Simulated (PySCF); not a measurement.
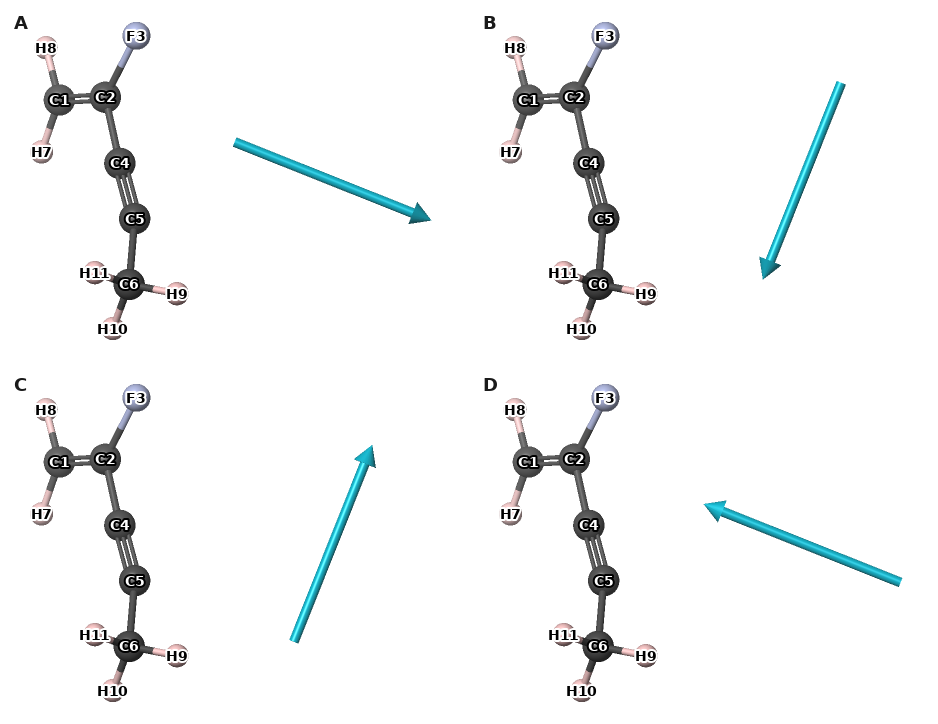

The same molecule four times, each with an arrow. Geometry: a frame of a GFN2-xTB molecular-dynamics simulation, not a minimum. Properties computed with PBE0/pcSseg-1, gas phase (PySCF 2.14.0).

> Which arrow points along the dipole moment, from the negative to the positive end?

B. The dipole moment is 2.37 D; it points from the side of F3 to the side of H10 (the outermost atoms at the two ends).

Run time: the PBE0/pcSseg-1 NMR shielding run behind this (11 atoms in its input) needed 20 s of wall time on one thread (processor not recorded).
